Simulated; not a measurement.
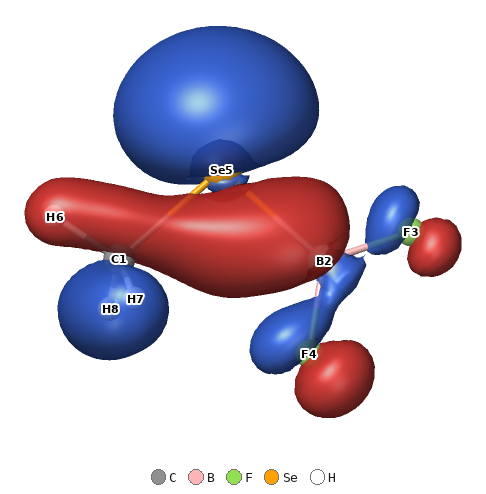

The picture shows: CH₃BF₂Se. The HOMO−1 at ±0.08 Å⁻³ᐟ² (blue and red are the two phases), seen at a tilt.

Geometry: PBE0-D4/def2-SVP.

Level of theory: isolated molecule in a Gaussian basis; Kohn-Sham density functional theory, functional PBE0.

```tsv
atom	x (Å)	y (Å)	z (Å)
C	-0.9130	-0.1315	0.9060
B	1.1070	0.1470	-1.1939
F	1.6658	0.2635	-2.3832
F	1.8950	0.1344	-0.1332
Se	-0.8121	0.0008	-1.0386
H	-1.9764	-0.2234	1.1594
H	-0.5006	0.7715	1.3714
H	-0.3734	-1.0194	1.2562
```

**Describe this orbital and give its energy.**

Its weight (Hirshfeld) is mainly on Se5 (about 65 %), B2 (about 10 %), C1 (about 10 %) and F4 (about 5 %). Its energy is −9.12 eV.

Cost: the run behind this (8 atoms in its input) took 7.8 s of wall time on 2 threads of Arm Neoverse V2. The host was shared, and the program was a development build.
